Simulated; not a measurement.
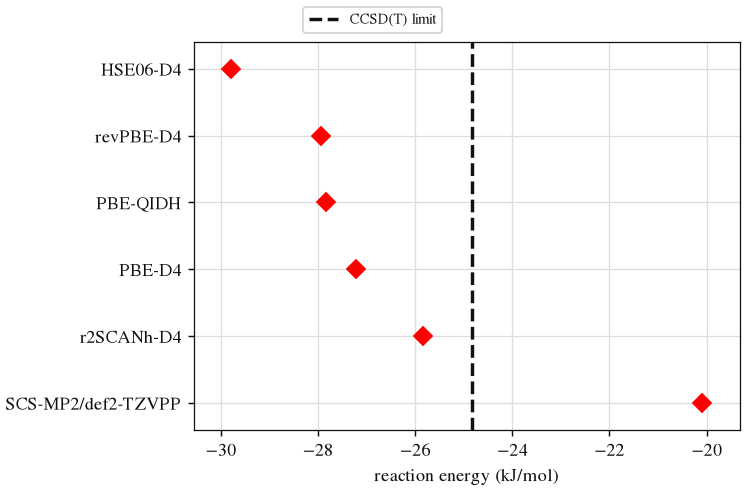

Electronic reaction energy of CH₄AlBrOS (C[O][Al]([SH])[Br]) + HCl (Cl) → AlHSBrCl ([SH][Al]([Cl])[Br]) + CH₄O (CO) (SMILES in brackets) at several levels (functionals in def2-TZVPP unless a basis is named), isolated molecules at PBE0-D4 triple-zeta geometries, minima by their frequencies, no zero-point or thermal terms. The line is frozen-core CCSD(T) at the basis limit (MP2 extrapolated from triple and quadruple zeta, plus CCSD(T) less MP2 in a smaller set). PBE-QIDH holds a correlation term that converges slowly with the basis, so part of the distance to the limit is basis error. No dispersion term is added to PBE-QIDH. The distance of SCS-MP2/def2-TZVPP to the limit includes basis error. The limit lies 4.8 kJ/mol from CCSD(T)/def2-TZVPP, so the line itself is uncertain by a part of that.

Question: What do zero-point energy and temperature add?

Answer: Zero-point change 10.4 kJ/mol; at 298.15 K and 1 bar the CCSD(T) limit plus thermal terms gives an enthalpy of reaction of −17.2 and a free energy of −20.5 kJ/mol (harmonic PBE0-D4 modes, ideal gas).

Question: Which level comes closest to the line (CCSD(T) limit), and which misses most?

Answer: Closest r2SCANh-D4 (−25.8 kJ/mol), against −24.8 kJ/mol; farthest HSE06-D4 (−29.8 kJ/mol).

Caveats: no scalar relativity up to krypton; outer-core shells are correlated without core-valence functions, which makes the correlated values less sure; one conformer of each flexible molecule.
